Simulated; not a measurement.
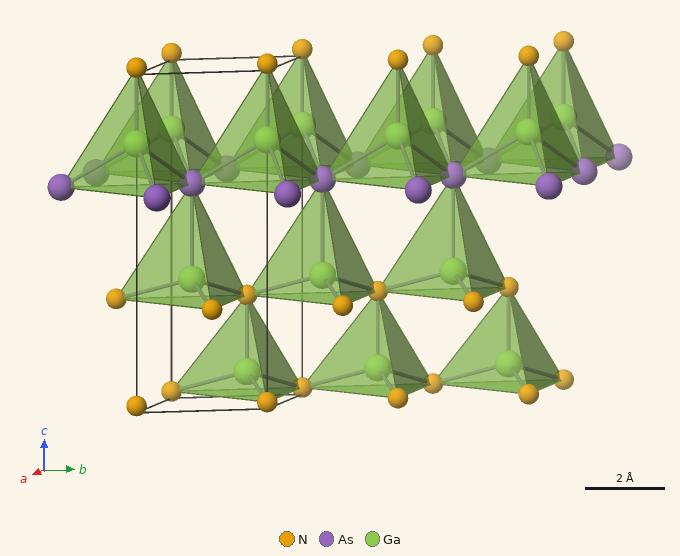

The structure (polyhedral view of the cell of the calculation, repeated 1 × 3 × 1, seen slightly off an axis; polyhedra are completed across the faces of the cell).

**Single-point calculation, with input and output: Ga3AsN2**

The run: single-point calculation of Ga3AsN2 (6 atoms in the cell). Method and program: density functional or hybrid calculation with the settings of its input, plane waves.

The structure was built on a prototype by a generator; it need not be a known phase. The geometry comes from this level: r2SCAN.

## The input
```yaml
crystal:
  lattice:
    - [3.4345910193, 0.0, 0.0]
    - [-1.7172955097, 2.9744430744, 0.0]
    - [0.0, 0.0, 8.6392287942]
  atoms:
    - { symbol: "N", position: [0.0, 0.0, 0.0202057782] }
    - { symbol: "N", position: [0.3333333333, 0.6666666667, 0.3117950495] }
    - { symbol: As, position: [0.6666666667, 0.3333333333, 0.6599329005] }
    - { symbol: Ga, position: [0.3333333333, 0.6666666667, 0.0854877962] }
    - { symbol: Ga, position: [0.6666666667, 0.3333333333, 0.3770867459] }
    - { symbol: Ga, position: [0.0, 0.0, 0.7954917298] }
kpoints:
  mp_grid: { grid: [6, 6, 2] }
hamiltonian:
  xc: { exchange: pbe, correlation: pbe, exx: { coeff: -0.2, omega: 0.5 } }
scf:
  occupations: { method: fermi_dirac, width: 0.02 }
  n_extra_bands: 5
output:
  forces: true
  stress: true
  eigenvalues: true
```

Run on 4 threads of Arm Neoverse N1, 16 GiB of memory available, shared host.

Launch command:
```bash
dft run input.yaml --threads 4 --pin off --max-ram 4608MiB --backend cpu --events-out ev --progress --plain --runs-dir out
```

## What the program printed
```
Error: invalid value for `hamiltonian.xc.exx.coeff`: must be finite and in (0, 1]; got -0.2
```

## What the run reported

| quantity | value |
| --- | --- |
| outcome | refused by the program |
| space group (tolerance 0.01 Å) | P3m1 (156) |

## Diagnosis

Some settings of this run were drawn to be unusual or wrong. The program refused the input: “invalid value for `hamiltonian.xc.exx.coeff`: must be finite and in (0, 1]; got -0.2”

Time and hardware: the run behind this (6 atoms in its input) lasted 0.03 s of wall time on 4 threads of Arm Neoverse N1. The machine was shared with other jobs. The program was a development build.
